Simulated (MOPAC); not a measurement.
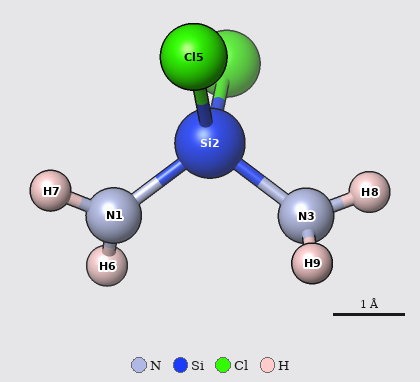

Figure 1. The input geometry (ball-and-stick view, seen on its broad side; atoms are numbered from 1 in the order of the input). Bond lengths as drawn: Cl–Si 2.03 Å, H–N 1.01 Å and N–Si 1.71 Å.

**Energy and gradient calculation, with input and output: SiN2H4Cl2**

SiN2H4Cl2, computed with PM6, closed shell (MOPAC 23.2.5).

The geometry comes from this level: GFN2-xTB.

Input file (calc.mop):
```
PM6 1SCF BONDS GRADIENTS DISP AUX(PRECISION=6) THREADS=1
Cl2H4N2Si, PM6

N      0.005600 1     1.373830 1    -0.514200 1
Si    -0.083450 1    -0.331720 1    -0.369620 1
N      0.163790 1    -0.676580 1     1.291500 1
Cl    -1.869420 1    -1.173150 1    -0.824950 1
Cl     1.319390 1    -1.047380 1    -1.644670 1
H     -0.599150 1     1.950660 1     0.044960 1
H      0.190530 1     1.800610 1    -1.406160 1
H     -0.117510 1    -1.563770 1     1.673480 1
H      0.990210 1    -0.332510 1     1.749650 1
```

Machine: 1 thread of Arm Neoverse V1, 24 GiB of memory available, shared host.

Command:
```bash
mopac calc.mop
```

Output:
```
MOPAC v23.2.5
PM6 CALCULATION RESULTS

 *  PM6        - The PM6 Hamiltonian to be used
 *  1SCF       - DO 1 SCF AND THEN STOP
 *  THREADS=1  - MULTI-THREADING NOT USED
 *  AUX        - OUTPUT AUXILIARY INFORMATION
 *  GRADIENTS  - ALL GRADIENTS TO BE PRINTED
 *  DISP       - PRINT DISPERSION AND HYDROGEN BOND ENERGIES
 *  BONDS      - FINAL BOND-ORDER MATRIX TO BE PRINTED
PM6 1SCF BONDS GRADIENTS DISP AUX(PRECISION=6) THREADS=1
 Cl2H4N2Si, PM6

   ATOM   CHEMICAL          X               Y               Z
  NUMBER   SYMBOL      (ANGSTROMS)     (ANGSTROMS)     (ANGSTROMS)

     1       N          0.00560000  *   1.37383000  *  -0.51420000  *
     2      Si         -0.08345000  *  -0.33172000  *  -0.36962000  *
     3       N          0.16379000  *  -0.67658000  *   1.29150000  *
     4      Cl         -1.86942000  *  -1.17315000  *  -0.82495000  *
     5      Cl          1.31939000  *  -1.04738000  *  -1.64467000  *
     6       H         -0.59915000  *   1.95066000  *   0.04496000  *
     7       H          0.19053000  *   1.80061000  *  -1.40616000  *
     8       H         -0.11751000  *  -1.56377000  *   1.67348000  *
     9       H          0.99021000  *  -0.33251000  *   1.74965000  *

          CARTESIAN COORDINATES

    NO.       ATOM           X           Y           Z

     1         N          0.0056      1.3738     -0.5142
     2        Si         -0.0834     -0.3317     -0.3696
     3         N          0.1638     -0.6766      1.2915
     4        Cl         -1.8694     -1.1731     -0.8250
     5        Cl          1.3194     -1.0474     -1.6447
     6         H         -0.5991      1.9507      0.0450
     7         H          0.1905      1.8006     -1.4062
     8         H         -0.1175     -1.5638      1.6735
     9         H          0.9902     -0.3325      1.7497

           Empirical Formula: H4 N2 Si Cl2  =     9 atoms

      MOLECULAR POINT GROUP   :   C2

      RHF CALCULATION, NO. OF DOUBLY OCCUPIED LEVELS = 16

 -------------------------------------------------------------------------------
 PM6 1SCF BONDS GRADIENTS DISP AUX(PRECISION=6) THREADS=1
 Cl2H4N2Si, PM6

     1SCF WAS SPECIFIED, SO BFGS WAS NOT USED
     SCF FIELD WAS ACHIEVED

                              PM6 CALCULATION

          FINAL HEAT OF FORMATION =       -113.56196 KCAL/MOL =    -475.14323 KJ/MOL

          TOTAL ENERGY            =     -23063.18718 KCAL/MOL = ELECTRONIC ENERGY + CORE-CORE REPULSION
          ENERGY OF ATOMS         =      22949.62522 KCAL/MOL
                              SUM =       -113.56196 KCAL/MOL
          DISPERSION ENERGY       =          0.00000 KCAL/MOL
                              SUM =       -113.56196 KCAL/MOL = FINAL HEAT OF FORMATION

          TOTAL ENERGY            =      -1000.11445 EV
          ELECTRONIC ENERGY       =      -3081.49642 EV
          CORE-CORE REPULSION     =       2081.38196 EV
          COSMO AREA              =        134.34 SQUARE ANGSTROMS
          COSMO VOLUME            =        126.02 CUBIC ANGSTROMS

          GRADIENT NORM           =         37.38884          =       12.46295 PER ATOM
          IONIZATION POTENTIAL    =         10.122483 EV
          HOMO LUMO ENERGIES (EV) =        -10.122  0.201
          NO. OF FILLED LEVELS    =         16
          MOLECULAR WEIGHT        =        131.0365         POINT GROUP:  C2

          MOLECULAR DIMENSIONS (Angstroms)

            Atom       Atom       Distance
            H     8    H     7     4.57145
            H     9   Cl     4     3.82893
           Cl     5    H     6     3.78111

          SCF CALCULATIONS        =          1

          WALL-CLOCK TIME         =      0.016 SECONDS
          COMPUTATION TIME        =      0.013 SECONDS

          LARGEST ATOMIC GRADIENTS

          Atom     Label                     Cartesian Gradients           Cartesian Coordinates       |Gradient|
                                           X          Y          Z        X          Y          Z

             3       N                  -6.409      8.015     18.854    0.16379   -0.67658    1.29150     21.465
             1       N                  12.006     15.808      7.765    0.00560    1.37383   -0.51420     21.315
             5      Cl                   6.140     -1.791     -7.007    1.31939   -1.04738   -1.64467      9.487
             4      Cl                  -7.813     -5.285     -0.738   -1.86942   -1.17315   -0.82495      9.462
             9       H                  -1.005     -3.943     -8.462    0.99021   -0.33251    1.74965      9.390
             6       H                  -1.828     -7.871     -4.616   -0.59915    1.95066    0.04496      9.306
             8       H                   3.139      2.356     -6.944   -0.11751   -1.56377    1.67348      7.976
             7       H                  -3.992     -6.388      2.395    0.19053    1.80061   -1.40616      7.905
             2      Si                  -0.238     -0.900     -1.246   -0.08345   -0.33172   -0.36962      1.556

       FINAL  POINT  AND  DERIVATIVES

   PARAMETER     ATOM    TYPE            VALUE        GRADIENT
      1          1  N    CARTESIAN X     0.005600     12.005716  KCAL/ANGSTROM
      2          1  N    CARTESIAN Y     1.373830     15.807833  KCAL/ANGSTROM
      3          1  N    CARTESIAN Z    -0.514200      7.765135  KCAL/ANGSTROM
      4          2 Si    CARTESIAN X    -0.083450     -0.237514  KCAL/ANGSTROM
      5          2 Si    CARTESIAN Y    -0.331720     -0.899760  KCAL/ANGSTROM
      6          2 Si    CARTESIAN Z    -0.369620     -1.246490  KCAL/ANGSTROM
      7          3  N    CARTESIAN X     0.163790     -6.408735  KCAL/ANGSTROM
      8          3  N    CARTESIAN Y    -0.676580      8.014948  KCAL/ANGSTROM
      9          3  N    CARTESIAN Z     1.291500     18.853547  KCAL/ANGSTROM
     10          4 Cl    CARTESIAN X    -1.869420     -7.813370  KCAL/ANGSTROM
     11          4 Cl    CARTESIAN Y    -1.173150     -5.284597  KCAL/ANGSTROM
     12          4 Cl    CARTESIAN Z    -0.824950     -0.737923  KCAL/ANGSTROM
     13          5 Cl    CARTESIAN X     1.319390      6.139883  KCAL/ANGSTROM
     14          5 Cl    CARTESIAN Y    -1.047380     -1.790942  KCAL/ANGSTROM
     15          5 Cl    CARTESIAN Z    -1.644670     -7.007262  KCAL/ANGSTROM
     16          6  H    CARTESIAN X    -0.599150     -1.828196  KCAL/ANGSTROM
     17          6  H    CARTESIAN Y     1.950660     -7.871456  KCAL/ANGSTROM
     18          6  H    CARTESIAN Z     0.044960     -4.615884  KCAL/ANGSTROM
     19          7  H    CARTESIAN X     0.190530     -3.991854  KCAL/ANGSTROM
     20          7  H    CARTESIAN Y     1.800610     -6.388347  KCAL/ANGSTROM
     21          7  H    CARTESIAN Z    -1.406160      2.395483  KCAL/ANGSTROM
     22          8  H    CARTESIAN X    -0.117510      3.138799  KCAL/ANGSTROM
     23          8  H    CARTESIAN Y    -1.563770      2.355751  KCAL/ANGSTROM
     24          8  H    CARTESIAN Z     1.673480     -6.944170  KCAL/ANGSTROM
     25          9  H    CARTESIAN X     0.990210     -1.004729  KCAL/ANGSTROM
     26          9  H    CARTESIAN Y    -0.332510     -3.943429  KCAL/ANGSTROM
     27          9  H    CARTESIAN Z     1.749650     -8.462436  KCAL/ANGSTROM

   ATOM   CHEMICAL          X               Y               Z
  NUMBER   SYMBOL      (ANGSTROMS)     (ANGSTROMS)     (ANGSTROMS)

     1       N          0.00560000  *   1.37383000  *  -0.51420000  *
     2      Si         -0.08345000  *  -0.33172000  *  -0.36962000  *
     3       N          0.16379000  *  -0.67658000  *   1.29150000  *
     4      Cl         -1.86942000  *  -1.17315000  *  -0.82495000  *
     5      Cl          1.31939000  *  -1.04738000  *  -1.64467000  *
     6       H         -0.59915000  *   1.95066000  *   0.04496000  *
     7       H          0.19053000  *   1.80061000  *  -1.40616000  *
     8       H         -0.11751000  *  -1.56377000  *   1.67348000  *
     9       H          0.99021000  *  -0.33251000  *   1.74965000  *

                             CARTESIAN COORDINATES

   1    N        0.005600000     1.373830000    -0.514200000
   2   Si       -0.083450000    -0.331720000    -0.369620000
   3    N        0.163790000    -0.676580000     1.291500000
   4   Cl       -1.869420000    -1.173150000    -0.824950000
   5   Cl        1.319390000    -1.047380000    -1.644670000
   6    H       -0.599150000     1.950660000     0.044960000
   7    H        0.190530000     1.800610000    -1.406160000
   8    H       -0.117510000    -1.563770000     1.673480000
   9    H        0.990210000    -0.332510000     1.749650000

           Empirical Formula: H4 N2 Si Cl2  =     9 atoms

      MOLECULAR POINT GROUP   :   C2

                  EIGENVALUES
 -31.03655 -30.55569 -25.96885 -25.73944 -17.96928 -17.34544 -17.08318 -14.01879
 -13.85665 -13.17848 -12.04281 -11.90014 -11.47290 -11.15923 -10.41289 -10.12248
   0.20059   0.71021   0.80120   1.09571   1.35370   1.75376   2.15789   2.97179
   3.49469   5.80668   5.95695   6.75387   6.87079  88.59580  88.64707  88.70723
  89.27583  89.27940  89.47001  89.49811  89.75077  89.88737  89.91935

              NET ATOMIC CHARGES AND DIPOLE CONTRIBUTIONS

  ATOM NO.   TYPE          CHARGE      No. of ELECS.   s-Pop       p-Pop       d-Pop
    1          N          -0.532415        5.5324     1.48733     4.04508
    2         Si           0.391934        3.6081     0.95241     1.37919     1.27647
    3          N          -0.531936        5.5319     1.48825     4.04369
    4         Cl          -0.157698        7.1577     1.99186     5.16334     0.00250
    5         Cl          -0.158284        7.1583     1.99187     5.16391     0.00250
    6          H           0.247219        0.7528     0.75278
    7          H           0.247266        0.7527     0.75273
    8          H           0.246960        0.7530     0.75304
    9          H           0.246953        0.7530     0.75305
 DIPOLE           X         Y         Z       TOTAL
 POINT-CHG.     0.373     1.481     1.638     2.240
 HYBRID        -0.011    -0.076    -0.093     0.121
 SUM            0.362     1.406     1.545     2.120

          ATOMIC ORBITAL ELECTRON POPULATIONS

     Atom    s        px        py        pz      x^2-y^2     xz        z^2       yz        xy
    1  N   1.48733   1.52161   1.26754   1.25593
    2 Si   0.95241   0.49649   0.44505   0.43764   0.26002   0.25027   0.29163   0.21093   0.26362
    3  N   1.48825   1.38210   1.32510   1.33649
    4 Cl   1.99186   1.51705   1.79572   1.85056   0.00067   0.00064   0.00040   0.00013   0.00067
    5 Cl   1.99187   1.65418   1.81667   1.69307   0.00050   0.00073   0.00047   0.00035   0.00046
    6  H   0.75278
    7  H   0.75273
    8  H   0.75304
    9  H   0.75305

          BONDING CONTRIBUTION OF EACH M.O.

  1.5086  1.5512  0.1612  0.0840  1.6433  2.0709  2.0313  1.8434  1.5748  1.4654
  0.7403  0.6510  0.5885  0.5378  0.8651  0.6971 -2.2254 -0.7462 -0.7476 -0.4633
 -1.3180 -1.0890 -1.1987 -1.4629 -1.5978 -1.8080 -1.7122 -1.8306 -1.7979 -0.0036
 -0.0014 -0.0031 -0.0010 -0.0005 -0.0014 -0.0014 -0.0024 -0.0004 -0.0012

            (VALENCIES)   BOND ORDERS

     1  N     (3.208)     2 Si 1.339     6  H 0.899     7  H 0.899     4 Cl 0.028     5 Cl 0.024     3  N 0.013

     2 Si     (5.225)     1  N 1.339     3  N 1.338     4 Cl 1.214     5 Cl 1.213     8  H 0.031     7  H 0.031
                          9  H 0.029     6  H 0.029

     3  N     (3.207)     2 Si 1.338     9  H 0.899     8  H 0.899     5 Cl 0.028     4 Cl 0.024     1  N 0.013

     4 Cl     (1.310)     2 Si 1.214     5 Cl 0.033     1  N 0.028     3  N 0.024

     5 Cl     (1.309)     2 Si 1.213     4 Cl 0.033     3  N 0.028     1  N 0.024

     6  H     (0.939)     1  N 0.899     2 Si 0.029

     7  H     (0.939)     1  N 0.899     2 Si 0.031

     8  H     (0.939)     3  N 0.899     2 Si 0.031

     9  H     (0.939)     3  N 0.899     2 Si 0.029

 *                    *
 * JOB ENDED NORMALLY *
 *                    *

 TOTAL JOB TIME:             0.02 SECONDS

 == MOPAC DONE ==
```

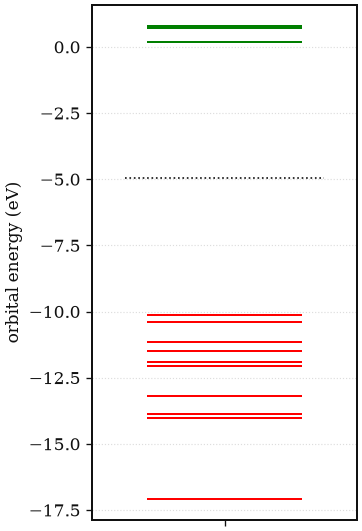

Figure 2. Orbital energies near the frontier; the dotted line parts filled from empty levels, and levels within 0.02 eV of each other stand side by side. Highest filled −10.12 eV, lowest empty 0.20 eV, 10.32 eV apart.

Key numbers:

| quantity | value |
| --- | --- |
| outcome | converged |
| total energy | −36.753528 hartree |
| dispersion energy | 0.000000 hartree |
| heat of formation | −113.56 kcal/mol |
| basis functions | 39 |
| largest force | 0.931 eV/Å |
| HOMO | −10.12 eV |
| LUMO | 0.20 eV |
| dipole moment | 2.12 D |
| peak memory | 0.074 GiB |

MOPAC's energies along a path are heats of formation.
